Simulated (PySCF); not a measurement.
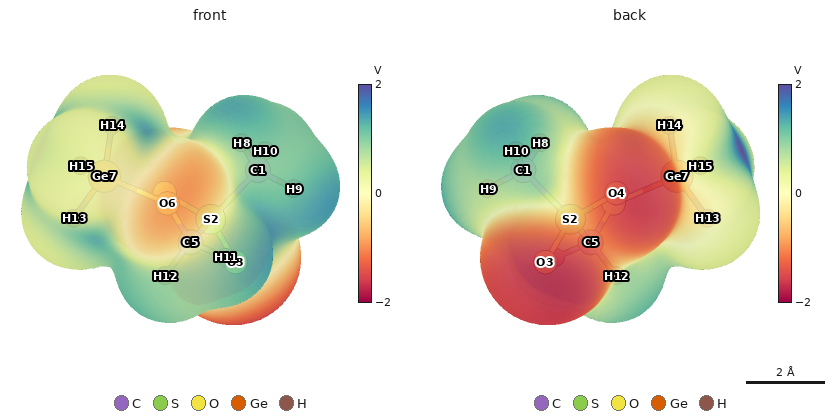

*C$_{2}$H$_{8}$GeO$_{3}$S (SMILES CS(=O)(=O)C[O][GeH3]). The electrostatic potential painted on the density surface at 0.002 e/bohr³, seen from the front and from behind; the colour scale runs from red (negative) to blue (positive).*

Geometry: PBE0-D3(BJ)/def2-SVP.

Level of theory: wB97X-D/def2-SVPD, SCF density, gas phase (PySCF 2.14.0).

Input

```
{"job": {"kind": "uv", "xc": "wB97X-D", "basis": "def2-SVPD", "ip": true}, "charge": 0, "multiplicity": 1}
C     -1.867124     0.973833    -0.082323
S     -1.114142    -0.571037     0.387875
O     -2.118566    -1.628182     0.339928
O     -0.341239    -0.322264     1.612443
C      0.129269    -0.881232    -0.902779
O      1.084022     0.093698    -0.919709
Ge     2.299439     0.295195     0.419279
H     -1.073063     1.707806    -0.268503
H     -2.492835     0.812990    -0.968818
H     -2.479924     1.272812     0.778444
H     -0.407553    -0.933977    -1.864891
H      0.484667    -1.897749    -0.637013
H      2.487799    -1.071036     1.091150
H      1.840515     1.406066     1.367465
H      3.553434     0.726481    -0.360566
```

Launched as:

```sh
OMP_NUM_THREADS=1 python probes_run.py task.json out
```

Where is the surface potential most negative and most positive?

Answer. The most negative region (about −1.7 V) lies over O3, the most positive (about +1.9 V) over Ge7. O3 is a likely acceptor of a hydrogen bond.

The TDDFT wB97X-D/def2-SVPD run behind this (15 atoms in its input) took 8 min of wall time on one thread of Arm Neoverse N1, with a peak memory of 1.2 GiB. The host was shared with other jobs.
